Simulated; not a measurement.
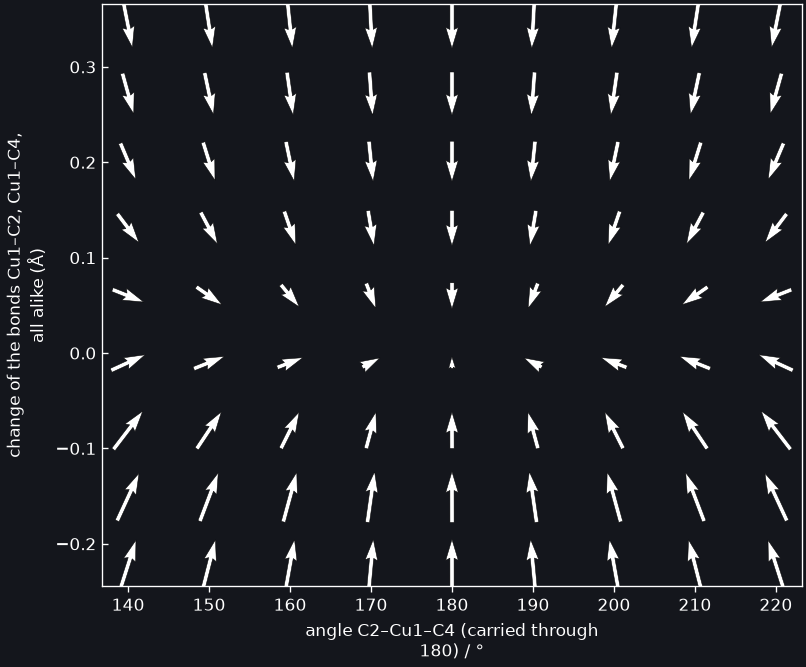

Cu(CO)(CN) (C₂CuNO). First axis: angle C2–Cu1–C4 (carried through 180). Second axis: change of the bonds Cu1–C2, Cu1–C4, all alike. Nothing is relaxed (all other coordinates rigid). The grid has 9 × 9 points. Points are written as (first, second). Level of theory: RHF/def2-TZVP.

Drawn: arrows along the force (downhill), their lengths compressed.

The arrows alone are given. Where is the energy lowest?

Answer. The arrows converge at about (180°, 0.000 Å) (read from the interpolated surface).

The energy map of the same scan:

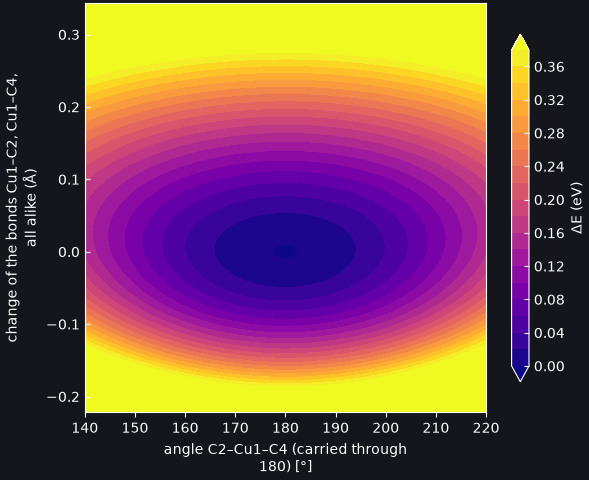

Energies are in eV, from the lowest grid point; between grid points the surface is interpolated.

Timing: the run behind this (5 atoms in its input) took 8.2 min of wall time on one thread of Arm Neoverse V2. The host was shared, and the program was a development build.
